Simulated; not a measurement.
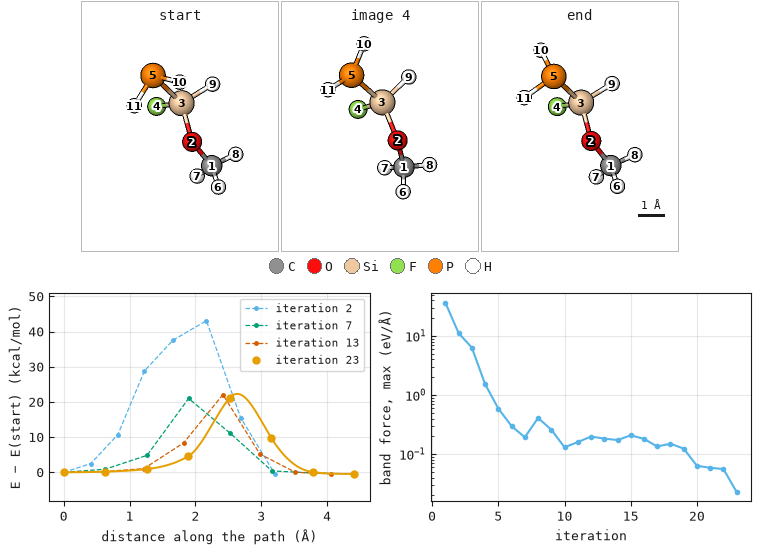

A search for the minimum-energy path of CH₆FOPSi by the nudged elastic band. Images are numbered from 0 (start) to 7 (end). The plot follows the band through its iterations. The picture is a ball-and-stick view, seen from a free direction.

The calculation used an electronic-structure code, RKS PBE0-D4/def2-SVP. Settings: 6 movable images; no climbing image; force threshold 0.05 eV/Å; iteration limit 60; starting path through a guess of the saddle point.

> How did the profile develop, and is the result final?

The run is converged, with reservations. The band converged in 23 iterations. The largest component of the band force went from 37 to 0.023 eV/Å. No image climbed, so unless symmetry puts the highest image on the saddle point, the true maximum along this path can be higher. The first iteration put the highest image at 172.5 kcal/mol. The highest point, image 4, lies 21.1 kcal/mol above the start and 21.6 kcal/mol above the end; the end is at −0.4 kcal/mol relative to the start.

Cost: 3.3 min on 2 threads of Intel(R) Xeon(R) 6975P-C (Granite Rapids), with other jobs on the host, peak memory 0.26 GiB.
